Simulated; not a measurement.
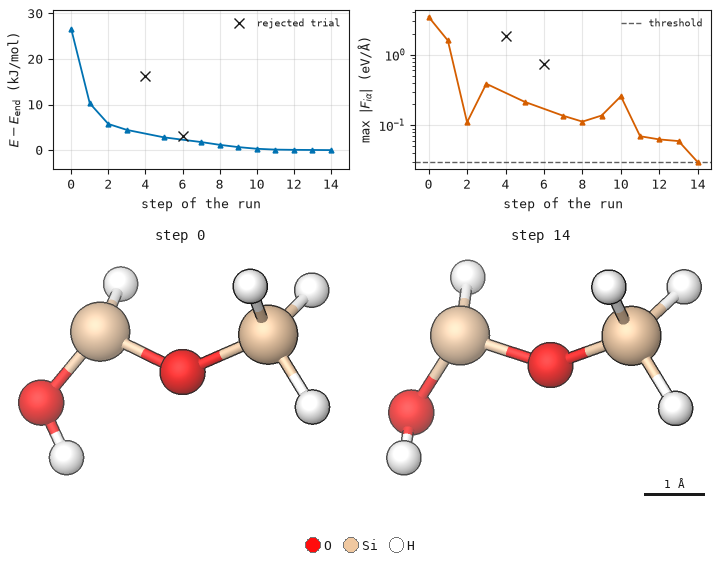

First and last geometry of a relaxation of Si₂H₅O₂ (multiplicity 2) (coarse preliminary run), with the history of the run. Style: ball-and-stick. Shown at a tilt.

The start comes from a force field.

Method: UKS PBE-D4/def2-SVP. Settings: force threshold 0.03 eV/Å; at most 200 steps.

Did the run converge, and what did it change?

It converged. The largest move after the best rigid fit is that of an H atom, 0.47 Å. By element the largest moves are H 0.47 Å, O 0.38 Å, Si 0.08 Å. Some distances before and after: O–Si 1.611 → 1.679 Å, H–Si 1.450 → 1.505 Å, H–O 1.021 → 0.974 Å, O–Si 1.714 → 1.676 Å. Among the angles between lasting bonds that change: Si–O–Si 134.3° → 143.2°, O–Si–H 109.4° → 103.8°, O–Si–H 103.1° → 108.2°. Among other motions, groups turn about O–Si by about 70°. Over 12 accepted moves (14 points after the start) the energy falls by 26.6 kJ/mol. Largest force component: 3.5 eV/Å at the start, 0.03 eV/Å at the end. The line search rejected the trial steps at points 4, 6 of the run, counted from 0. The run took roughly 40 core-seconds on a shared host.

Hardware: 2 threads of AMD EPYC 7R13. The machine was shared, and the program was a development build.
